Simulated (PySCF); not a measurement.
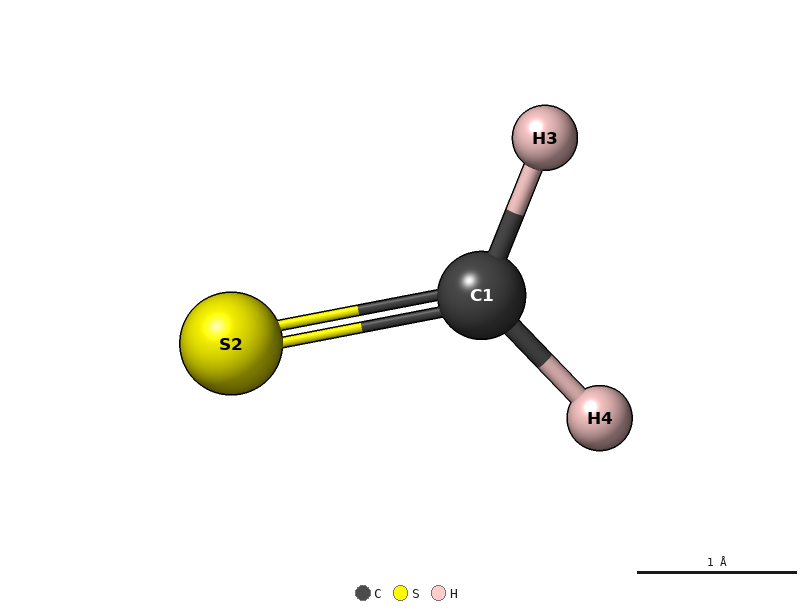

Atoms carry their numbers in the input. The geometry was computed by an optimisation with B3LYP/def2-TZVP.

Q: Describe the coordination of atom 1.

A: C1 has 3 neighbours (S2 at 1.61, H3 at 1.09, H4 at 1.09 Å); the arrangement is trigonal planar.

Timing: the run behind this (4 atoms in its input) took 15 s of wall time on 2 threads of Arm Neoverse V1. The host was shared with other jobs, which can slow a run.
